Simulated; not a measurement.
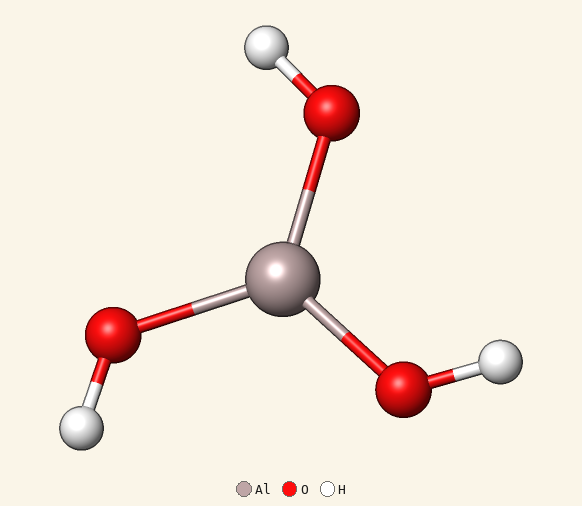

Harmonic vibrations computed with RKS PBE0-D4/def2-TZVP at a stationary point of the same level.

### How many imaginary frequencies does it have?

A minimum: no imaginary frequency, and the lowest mode lies at 223 cm⁻¹.

### How many vibrational modes are there, and where do they lie?

15 modes: 223, 223, 283, 324, 353, 354, 639, 654, 654, 714, 946, 946, 3965, 3965, 3966 cm⁻¹.

Cost: a run of the PBE0-D4/def2-TZVP vibrational analysis behind this (7 atoms in its input) took 24 s on 8 threads of Arm Neoverse V2. The host was shared, so the time is rough. The program was a development build.
